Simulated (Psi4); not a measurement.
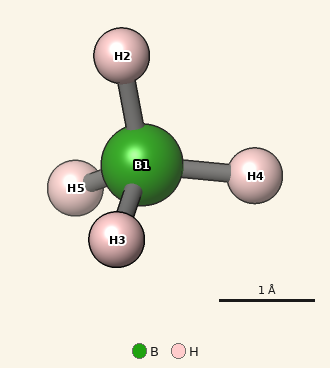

*The structure as given in the input (ball-and-stick view, seen at a tilt; atoms are numbered from 1 in the order of the input).*

Bond lengths as drawn: B–H 1.23 Å.

BH4 (charge −1): single-point calculation

BH4, charge −1, multiplicity 3, computed with B2PLYP/cc-pVTZ, UKS (Psi4 1.11).

The geometry is that of the parent species in another charge or spin state. The geometry comes from this level: GFN2-xTB.

## Input (run_ase.py)
```python
import numpy as np
from ase.calculators.psi4 import Psi4
from ase.io import read

mol = read('bh4.xyz')
calc = Psi4(atoms=mol, method='b2plyp', basis='cc-pVTZ', memory='1600MB', num_threads=1, charge=-1, multiplicity=3, label='psi4-calc', reference='uks')
calc.psi4.set_options({'puream': True, 'e_convergence': 1e-09, 'd_convergence': 1e-08, 'scf_type': 'pk', 'dft_radial_points': 99, 'dft_spherical_points': 590, 'num_frozen_docc': 1, 'maxiter': 200})
mol.calc = calc

print(f'energy: {mol.get_potential_energy():.6f} eV')
```

## File bh4.xyz
```
5
BH4
B      0.000100     0.000170    -0.000110
H      0.683660     0.997010     0.217690
H      0.726340    -0.988490    -0.067070
H     -0.600410     0.139700    -1.063360
H     -0.809690    -0.148380     0.912850
```

Machine: 1 thread of Intel Xeon @ 2.50GHz (Skylake/Cascade Lake), 16 GiB of memory available, shared host.

Launched with:
```bash
python run_ase.py
```

## Log
```
=> Loading Basis Set <=

    Name: CC-PVTZ
    Role: ORBITAL
    Keyword: BASIS

         ---------------------------------------------------------
                                   SCF
                              UKS Reference
                        1 Threads,   1525 MiB Core
         ---------------------------------------------------------

  ==> Geometry <==

    Molecular point group: c1
    Full point group: C1

    Geometry (in Angstrom), charge = -1, multiplicity = 3:

       Center              X                  Y                   Z               Mass
    ------------   -----------------  -----------------  -----------------  -----------------
         B            0.000033503473     0.000056285834    -0.000036853820    11.009305360000
         H            0.683593503473     0.996896285834     0.217763146180     1.007825032230
         H            0.726273503473    -0.988603714166    -0.066996853820     1.007825032230
         H           -0.600476496527     0.139586285834    -1.063286853820     1.007825032230
         H           -0.809756496527    -0.148493714166     0.912923146180     1.007825032230

  Running in c1 symmetry.

  Rotational constants: A =      4.15722  B =      4.15357  C =      4.15192 [cm^-1]
  Rotational constants: A = 124630.37788  B = 124521.02841  C = 124471.49506 [MHz]
  Nuclear repulsion =   10.195336356447260

  Charge       = -1
  Multiplicity = 3
  Electrons    = 10
  Nalpha       = 6
  Nbeta        = 4

  ==> Algorithm <==

  SCF Algorithm Type is PK.
  DIIS enabled.
  MOM disabled.
  Fractional occupation disabled.
  Guess Type is SAD.
  Energy threshold   = 1.00e-09
  Density threshold  = 1.00e-08
  Integral threshold = 1.00e-12

  ==> Primary Basis <==

  Basis Set: CC-PVTZ
    Blend: CC-PVTZ
    Number of shells: 34
    Number of basis functions: 86
    Number of Cartesian functions: 95
    Spherical Harmonics?: true
    Max angular momentum: 3

  ==> DFT Potential <==

   => LibXC <=

    Version 7.1.2

   => Composite Functional: B2PLYP <=

    B2PLYP Double Hybrid Exchange-Correlation Functional

    Deriv               =              1
    GGA                 =           TRUE
    Meta                =          FALSE

    Exchange Hybrid     =           TRUE
    MP2 Hybrid          =           TRUE

   => Exchange Functionals <=

    0.4700     XC_GGA_X_B88

   => Exact (HF) Exchange <=

    0.5300               HF

   => Correlation Functionals <=

    0.7300     XC_GGA_C_LYP

   => MP2 Correlation <=

    0.2700       MP2

   => LibXC Density Thresholds  <==

    XC_GGA_C_LYP:  1.00E-14
    XC_GGA_X_B88:  1.00E-15

   => Molecular Quadrature <=

    Radial Scheme          =       TREUTLER
    Pruning Scheme         =           NONE
    Nuclear Scheme         =       TREUTLER

    Blocking Scheme        =         OCTREE
    BS radius alpha        =              1
    Pruning alpha          =              1
    Radial Points          =             99
    Spherical Points       =            590
    Total Points           =         281277
    Total Blocks           =           2106
    Max Points             =            256
    Max Functions          =             86
    Weights Tolerance      =       1.00E-15

  ==> Integral Setup <==

  Using in-core PK algorithm.
   Calculation information:
      Number of atoms:                   5
      Number of AO shells:              34
      Number of primitives:             58
      Number of atomic orbitals:        95
      Number of basis functions:        86

      Integral cutoff                 1.00e-12
      Number of threads:                 1

  Performing in-core PK
  Using 13998822 doubles for integral storage.
  We computed 177310 shell quartets total.
  Whereas there are 177310 unique shell quartets.

  ==> DiskJK: Disk-Based J/K Matrices <==

    J tasked:                  Yes
    K tasked:                  Yes
    wK tasked:                  No
    Memory [MiB]:              453
    Schwarz Cutoff:          1E-12

  Cached 100.0% of DFT collocation blocks in 0.675 [GiB].

  Minimum eigenvalue in the overlap matrix is 1.9108386806E-03.
  Reciprocal condition number of the overlap matrix is 3.0658396920E-04.
    Using symmetric orthogonalization.

  ==> Pre-Iterations <==

  SCF Guess: Superposition of Atomic Densities via on-the-fly atomic UHF (no occupation information).

   -------------------------
    Irrep   Nso     Nmo
   -------------------------
     A         86      86
   -------------------------
    Total      86      86
   -------------------------

  ==> Iterations <==

                        Total Energy        Delta E     RMS |[F,P]|

   @UKS iter SAD:   -26.54279235786254   -2.65428e+01   0.00000e+00
   @UKS iter   1:   -26.74293382398910   -2.00141e-01   4.46076e-03 DIIS/ADIIS
   @UKS iter   2:   -26.82016320792173   -7.72294e-02   2.63176e-03 DIIS/ADIIS
   @UKS iter   3:   -26.85752116379714   -3.73580e-02   1.91700e-04 DIIS/ADIIS
   @UKS iter   4:   -26.85827133258058   -7.50169e-04   8.66030e-05 DIIS
   @UKS iter   5:   -26.85864525162172   -3.73919e-04   6.80342e-05 DIIS
   @UKS iter   6:   -26.85897292157735   -3.27670e-04   7.09105e-05 DIIS
   @UKS iter   7:   -26.85892457493037    4.83466e-05   7.05221e-05 DIIS
   @UKS iter   8:   -26.85766516610930    1.25941e-03   5.83261e-05 DIIS
   @UKS iter   9:   -26.85703837846347    6.26788e-04   5.50352e-05 DIIS
   @UKS iter  10:   -26.85707175220092   -3.33737e-05   4.50426e-05 DIIS
   @UKS iter  11:   -26.85669402086548    3.77731e-04   4.04345e-05 DIIS
   @UKS iter  12:   -26.85674352520829   -4.95043e-05   3.49603e-05 DIIS
   @UKS iter  13:   -26.85690663795711   -1.63113e-04   4.50734e-05 DIIS
   @UKS iter  14:   -26.85682485460745    8.17833e-05   3.93837e-05 DIIS
   @UKS iter  15:   -26.85665302025615    1.71834e-04   3.49171e-05 DIIS
   @UKS iter  16:   -26.85649560342195    1.57417e-04   1.79564e-05 DIIS
   @UKS iter  17:   -26.85649386631140    1.73711e-06   1.22930e-05 DIIS
   @UKS iter  18:   -26.85649629330166   -2.42699e-06   5.81717e-06 DIIS
   @UKS iter  19:   -26.85650161642981   -5.32313e-06   4.05742e-06 DIIS
   @UKS iter  20:   -26.85650388975463   -2.27332e-06   2.21588e-06 DIIS
   @UKS iter  21:   -26.85650383739886    5.23558e-08   1.22452e-06 DIIS
   @UKS iter  22:   -26.85650385024561   -1.28467e-08   5.74035e-07 DIIS
   @UKS iter  23:   -26.85650386170748   -1.14619e-08   2.12840e-07 DIIS
   @UKS iter  24:   -26.85650386388254   -2.17506e-09   1.36574e-07 DIIS
   @UKS iter  25:   -26.85650386360981    2.72728e-10   6.82158e-08 DIIS
   @UKS iter  26:   -26.85650386323606    3.73756e-10   3.84680e-08 DIIS
   @UKS iter  27:   -26.85650386311690    1.19158e-10   2.26646e-08 DIIS
   @UKS iter  28:   -26.85650386311073    6.17106e-12   1.07959e-08 DIIS
   @UKS iter  29:   -26.85650386313492   -2.41940e-11   8.16077e-09 DIIS
  Energy and wave function converged.

  ==> Post-Iterations <==

   Electrons on quadrature grid:
      Nalpha   =    6.0000000168 ; deviation = 1.678e-08
      Nbeta    =    4.0000000250 ; deviation = 2.502e-08
      Ntotal   =   10.0000000418 ; deviation = 4.180e-08

   @Spin Contamination Metric:   1.439485477E-02
   @S^2 Expected:                2.000000000E+00
   @S^2 Observed:                2.014394855E+00
   @S   Expected:                1.000000000E+00
   @S   Observed:                1.000000000E+00

    Orbital Energies [Eh]
    ---------------------

    Alpha Occupied:

       1A     -6.860432     2A     -0.446760     3A     -0.227128
       4A     -0.207518     5A     -0.207459     6A      0.193267

    Alpha Virtual:

       7A      0.316449     8A      0.316482     9A      0.317716
      10A      0.362167    11A      0.373152    12A      0.373246
      13A      0.594328    14A      0.603899    15A      0.620132
      16A      0.631289    17A      0.631384    18A      0.634482
      19A      0.738249    20A      0.937755    21A      0.940050
      22A      0.940198    23A      1.066954    24A      1.067217
      25A      1.068871    26A      1.193839    27A      1.203283
      28A      1.203579    29A      1.520019    30A      1.520311
      31A      1.524551    32A      1.543284    33A      1.545671
      34A      1.747589    35A      1.764415    36A      1.764446
      37A      1.765607    38A      1.991295    39A      2.064351
      40A      2.088902    41A      2.277704    42A      2.282701
      43A      2.282890    44A      2.368938    45A      2.370372
      46A      2.370406    47A      2.810798    48A      2.811173
      49A      2.817031    50A      3.094640    51A      3.095421
      52A      3.098176    53A      3.361589    54A      3.541638
      55A      3.541932    56A      3.551504    57A      3.589873
      58A      3.590195    59A      3.952575    60A      3.953144
      61A      3.957962    62A      4.216280    63A      4.216905
      64A      4.218177    65A      4.254276    66A      4.267440
      67A      4.267787    68A      4.328622    69A      4.332576
      70A      4.360813    71A      4.538075    72A      4.542361
      73A      4.542864    74A      4.769990    75A      4.770343
      76A      4.771453    77A      4.986965    78A      4.988245
      79A      4.996043    80A      5.077171    81A      5.079216
      82A      5.079526    83A      5.319348    84A      5.320128
      85A      5.322160    86A     12.193400

    Beta Occupied:

       1A     -6.847992     2A     -0.369257     3A     -0.155980
       4A     -0.155756

    Beta Virtual:

       5A      0.017503     6A      0.318249     7A      0.329520
       8A      0.333449     9A      0.333491    10A      0.406650
      11A      0.406750    12A      0.422565    13A      0.608312
      14A      0.621838    15A      0.631760    16A      0.658218
      17A      0.660467    18A      0.660579    19A      0.786231
      20A      0.950828    21A      0.950934    22A      0.957489
      23A      1.088780    24A      1.088968    25A      1.090629
      26A      1.220011    27A      1.220316    28A      1.221954
      29A      1.545454    30A      1.545709    31A      1.545752
      32A      1.557612    33A      1.559777    34A      1.771619
      35A      1.771696    36A      1.776763    37A      1.798167
      38A      2.009994    39A      2.097371    40A      2.109869
      41A      2.299059    42A      2.299520    43A      2.299777
      44A      2.387241    45A      2.387560    46A      2.387578
      47A      2.835818    48A      2.838957    49A      2.839285
      50A      3.126332    51A      3.127044    52A      3.127929
      53A      3.390533    54A      3.566853    55A      3.567114
      56A      3.568819    57A      3.610033    58A      3.610880
      59A      3.980660    60A      3.981177    61A      3.983107
      62A      4.243623    63A      4.244186    64A      4.245177
      65A      4.285005    66A      4.288906    67A      4.289215
      68A      4.361178    69A      4.361618    70A      4.394150
      71A      4.565696    72A      4.567573    73A      4.568045
      74A      4.790648    75A      4.791676    76A      4.791994
      77A      5.011353    78A      5.013118    79A      5.013537
      80A      5.100760    81A      5.101008    82A      5.101238
      83A      5.348324    84A      5.348366    85A      5.349064
      86A     12.206909

    Final Occupation by Irrep:
              A
    DOCC [     4 ]
    SOCC [     2 ]
    NA   [     6 ]
    NB   [     4 ]

  @UKS Final Energy:   -26.85650386313492

   => Energetics <=

    Nuclear Repulsion Energy =             10.1953363564472603
    One-Electron Energy =                 -56.8821503094833076
    Two-Electron Energy =                  22.5206597514759252
    DFT Exchange-Correlation Energy =      -2.6903496615747957
    Empirical Dispersion Energy =           0.0000000000000000
    VV10 Nonlocal Energy =                  0.0000000000000000
    Total Energy =                        -26.8565038631349218

  UHF NO Occupations:
  HONO-2 :    4  A 1.9971170
  HONO-1 :    5  A 1.0000000
  HONO-0 :    6  A 1.0000000
  LUNO+0 :    7  A 0.0028830
  LUNO+1 :    8  A 0.0028526
  LUNO+2 :    9  A 0.0014708
  LUNO+3 :   10  A 0.0000003

Computation Completed

Properties will be evaluated at   0.000000,   0.000000,   0.000000 [a0]

Properties computed using the SCF density matrix

 Multipole Moments:

 ------------------------------------------------------------------------------------
     Multipole            Electronic (a.u.)      Nuclear  (a.u.)        Total (a.u.)
 ------------------------------------------------------------------------------------

 L = 1.  Multiply by 2.5417464519 to convert [e a0] to [Debye]
 Dipole X            :          0.0010012           -0.0003751            0.0006262
 Dipole Y            :          0.0002924           -0.0006301           -0.0003377
 Dipole Z            :         -0.0001321            0.0004126            0.0002805
 Magnitude           :                                                    0.0007647

 ------------------------------------------------------------------------------------

	total time  =         40 seconds =       0.67 minutes

   => Loading Basis Set <=

    Name: (CC-PVTZ AUX)
    Role: RIFIT
    Keyword: DF_BASIS_MP2

	 --------------------------------------------------------
	                          DF-MP2
	      2nd-Order Density-Fitted Moller-Plesset Theory
	              UMP2 Wavefunction,   1 Threads

	 --------------------------------------------------------

	 --------------------------------------------------------
	                 NBF =    86, NAUX =   201
	 --------------------------------------------------------
	   CLASS    FOCC     OCC    AOCC    AVIR     VIR    FVIR
	   ALPHA       1       6       5      80      80       0
	    BETA       1       4       3      82      82       0
	 --------------------------------------------------------

	-----------------------------------------------------------
	 ==================> DF-MP2 Energies <====================
	-----------------------------------------------------------
	 Reference Energy          =     -26.8565038631349218 [Eh]
	 Singles Energy            =      -0.0000000000000000 [Eh]
	 Same-Spin Energy          =      -0.0377514671458593 [Eh]
	 Opposite-Spin Energy      =      -0.1690023916971100 [Eh]
	 Correlation Energy        =      -0.2067538588429693 [Eh]
	 Total Energy              =     -27.0632577219778909 [Eh]
	-----------------------------------------------------------
	 ================> DF-SCS-MP2 Energies <==================
	-----------------------------------------------------------
	 SCS Same-Spin Scale       =       0.3333333333333333 [-]
	 SCS Opposite-Spin Scale   =       1.2000000000000000 [-]
	 SCS Same-Spin Energy      =      -0.0125838223819531 [Eh]
	 SCS Opposite-Spin Energy  =      -0.2028028700365320 [Eh]
	 SCS Correlation Energy    =      -0.2153866924184851 [Eh]
	 SCS Total Energy          =     -27.0718905555534057 [Eh]
	-----------------------------------------------------------

    B2PLYP Energy Summary
    ---------------------
    DFT Reference Energy                  =   -26.8565038631349218
    Scaled MP2 Correlation                =    -0.0558235418876017
    @Final double-hybrid DFT total energy =   -26.9123274050225234

	total time  =          0 seconds =       0.00 minutes
```

## Summary

| quantity | value |
| --- | --- |
| outcome | converged |
| total energy | −26.912327 hartree |
| SCF energy | −26.856504 hartree |
| basis functions | 86 |
| ⟨S²⟩ | 2.014 |
| wall time | 42 s |
| peak memory | 1.1 GiB |

## Remarks

The record of the run, not the program, notes: unbound anion.
